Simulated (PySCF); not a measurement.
# Two runs on C3H7ClOSi

System: C3H7ClOSi.
Method of the first run: GIAO PBE0/6-31G NMR shielding, non-relativistic, gas phase (PySCF 2.14.0).

The geometry comes from this level: PBE0-D3(BJ)/def2-SVP. Text and figures count atoms from 1; the logs count them from 0 in places.

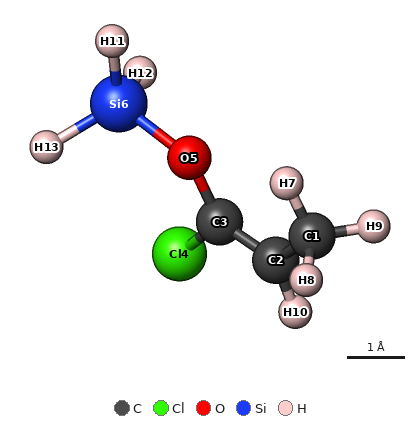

**Figure 1.** The input geometry (ball-and-stick view, seen at a tilt; atoms are numbered from 1 in the order of the input). Bond lengths as drawn: C–C 1.34 to 1.49 Å, C–Cl 1.75 Å, C–H 1.09 to 1.10 Å, C–O 1.33 Å, H–Si 1.49 Å and O–Si 1.69 Å.

The input, the first run:
```
{"job": {"kind": "nmr", "xc": "PBE0", "basis": "6-31G", "pop": true}, "charge": 0, "multiplicity": 1}
C     -2.015337    -0.556746    -0.008766
C     -1.254231    -0.831050    -1.261360
C      0.076215    -0.741225    -1.349950
Cl     0.903822    -1.078753    -2.858263
O      0.878627    -0.399366    -0.339694
Si     2.562194    -0.248071    -0.306146
H     -1.341689    -0.276501     0.811927
H     -2.739937     0.261623    -0.154775
H     -2.593744    -1.441069     0.306868
H     -1.793591    -1.121897    -2.164636
H      2.836056     0.158648     1.096663
H      3.220909    -1.549095    -0.607672
H      3.022991     0.805607    -1.252075
```

The first line tells a small driver script what to run in PySCF; the rest is the geometry in Å.

Command:
```bash
OMP_NUM_THREADS=1 python <driver script> task.json out
```

Hardware: 1 CPU thread, shared host.

Output (the first run):
```
coarse grid: 11936 points
cycle   1  E = -942.7588843938  dE =  7.616e-01  |g| = 6.476e-01  |ddm| = 3.472e+00
cycle   2  E = -942.6485615184  dE =  1.103e-01  |g| = 9.858e-01  |ddm| = 1.683e+00
cycle   3  E = -942.8522373283  dE = -2.037e-01  |g| = 6.183e-02  |ddm| = 9.826e-01
cycle   4  E = -942.8531823781  dE = -9.450e-04  |g| = 2.654e-02  |ddm| = 1.263e-01
cycle   5  E = -942.8533109557  dE = -1.286e-04  |g| = 1.468e-02  |ddm| = 4.124e-02
cycle   6  E = -942.8533657438  dE = -5.479e-05  |g| = 1.768e-03  |ddm| = 1.686e-02
cycle   7  E = -942.8533665158  dE = -7.720e-07  |g| = 6.104e-04  |ddm| = 2.555e-03
final grid: 106112 points
cycle   8  E = -942.7913375950  dE = -6.718e-06  |g| = 6.835e-03  |ddm| = 1.557e-02
cycle   9  E = -942.7913275010  dE =  1.009e-05  |g| = 9.956e-03  |ddm| = 1.556e-02
cycle  10  E = -942.7913476091  dE = -2.011e-05  |g| = 1.338e-03  |ddm| = 9.819e-03
cycle  11  E = -942.7913480464  dE = -4.372e-07  |g| = 2.091e-04  |ddm| = 1.617e-03
cycle  12  E = -942.7913480569  dE = -1.055e-08  |g| = 5.917e-05  |ddm| = 2.741e-04
cycle  13  E = -942.7913480578  dE = -8.442e-10  |g| = 2.169e-05  |ddm| = 9.052e-05
converged SCF energy = -942.7913480578

GIAO shielding tensors (ppm)
atom      isotropic    diamagn.    paramagn.     s11        s22        s33       span
  0 C      185.966     249.614     -63.648    172.399    187.480    198.019     25.619
  1 C       99.416     253.221    -153.806     22.588    119.680    155.979    133.391
  2 C       59.277     257.150    -197.873    -22.407     82.099    118.139    140.546
  3 Cl     728.490    1144.066    -415.576    509.679    623.789   1052.002    542.323
  4 O      232.174     407.261    -175.087    142.935    256.738    296.849    153.914
  5 Si     446.799     879.506    -432.707    405.309    412.105    522.982    117.673
  6 H       30.283      31.082      -0.799     24.613     32.035     34.200      9.587
  7 H       31.078      29.992       1.086     26.784     28.371     38.078     11.295
  8 H       31.076      29.667       1.409     26.784     28.369     38.076     11.292
  9 H       27.966      29.397      -1.431     24.008     28.195     31.695      7.687
 10 H       27.518      29.124      -1.606     23.310     26.108     33.136      9.826
 11 H       27.369      28.005      -0.636     23.332     25.847     32.927      9.596
 12 H       27.367      28.105      -0.737     23.330     25.855     32.917      9.587
```

For the second run the input was changed thus:
```diff
-"basis": "6-31G"
+"basis": "STO-3G"
```

What does this change do to the results?

The total energy of the second run is 6668.7 kcal/mol higher, which measures the change of settings and not a stability. The HOMO goes from −6.31 to −3.90 eV. The LUMO goes from 0.26 to 3.94 eV. The dipole moment goes from 0.99 to 2.00 D. Of all shieldings, the largest change is that of Cl4, by +179.2 ppm. The number of SCF iterations is the same. The basis functions go from 76 to 45.

Output (the second run):
```
coarse grid: 11936 points
cycle   1  E = -932.1160493645  dE =  3.114e-01  |g| = 5.553e-01  |ddm| = 4.521e+00
cycle   2  E = -932.0467954540  dE =  6.925e-02  |g| = 7.973e-01  |ddm| = 1.663e+00
cycle   3  E = -932.2143087303  dE = -1.675e-01  |g| = 9.618e-02  |ddm| = 1.013e+00
cycle   4  E = -932.2164372152  dE = -2.128e-03  |g| = 5.547e-02  |ddm| = 2.088e-01
cycle   5  E = -932.2174414813  dE = -1.004e-03  |g| = 7.571e-03  |ddm| = 8.528e-02
cycle   6  E = -932.2174610376  dE = -1.956e-05  |g| = 1.150e-03  |ddm| = 1.240e-02
cycle   7  E = -932.2174615231  dE = -4.855e-07  |g| = 3.022e-04  |ddm| = 1.995e-03
final grid: 106112 points
cycle   8  E = -932.1640767218  dE = -2.168e-06  |g| = 5.005e-03  |ddm| = 1.417e-02
cycle   9  E = -932.1640707064  dE =  6.015e-06  |g| = 6.615e-03  |ddm| = 1.545e-02
cycle  10  E = -932.1640840289  dE = -1.332e-05  |g| = 1.032e-03  |ddm| = 9.766e-03
cycle  11  E = -932.1640843643  dE = -3.355e-07  |g| = 1.428e-04  |ddm| = 1.460e-03
cycle  12  E = -932.1640843702  dE = -5.903e-09  |g| = 1.597e-05  |ddm| = 1.964e-04
cycle  13  E = -932.1640843703  dE = -1.037e-10  |g| = 2.989e-06  |ddm| = 3.616e-05
converged SCF energy = -932.1640843703

GIAO shielding tensors (ppm)
atom      isotropic    diamagn.    paramagn.     s11        s22        s33       span
  0 C      215.308     245.560     -30.251    204.632    214.323    226.970     22.338
  1 C      149.191     252.152    -102.961     84.359    161.472    201.742    117.383
  2 C      114.634     258.456    -143.822     65.942    128.822    149.137     83.195
  3 Cl     907.647    1127.791    -220.144    820.720    830.589   1071.632    250.911
  4 O      328.908     385.375     -56.468    186.349    379.383    420.991    234.642
  5 Si     558.489     867.204    -308.715    514.300    521.252    639.914    125.614
  6 H       31.082      33.060      -1.978     24.558     31.810     36.879     12.321
  7 H       31.496      30.027       1.469     26.840     27.940     39.709     12.870
  8 H       31.495      29.315       2.180     26.840     27.938     39.708     12.867
  9 H       28.723      30.229      -1.506     23.783     29.439     32.946      9.163
 10 H       29.640      31.086      -1.446     25.419     27.348     36.153     10.734
 11 H       29.653      29.569       0.084     25.553     27.814     35.593     10.040
 12 H       29.652      30.186      -0.534     25.547     27.825     35.583     10.035
```

The two runs side by side:

| quantity | the first run | the second run |
| --- | --- | --- |
| outcome | converged | converged |
| total energy (hartree) | −942.791348 | −932.164084 |
| HOMO (eV) | −6.31 | −3.90 |
| LUMO (eV) | 0.26 | 3.94 |
| dipole moment (D) | 0.99 | 2.00 |
| shielding of C1 (ppm) | 186.0 | 215.3 |
| shielding of C2 (ppm) | 99.4 | 149.2 |
| shielding of C3 (ppm) | 59.3 | 114.6 |
| shielding of Cl4 (ppm) | 728.5 | 907.6 |
| shielding of O5 (ppm) | 232.2 | 328.9 |
| shielding of Si6 (ppm) | 446.8 | 558.5 |
| shielding of H12 (ppm) | 27.4 | 29.7 |
| SCF iterations | 13 | 13 |
| basis functions | 76 | 45 |
| wall time (shared host) | 7.3 s | 3.9 s |

Hardware used for the timed runs behind this: one thread of Arm Neoverse V1. The machines were shared with other jobs.
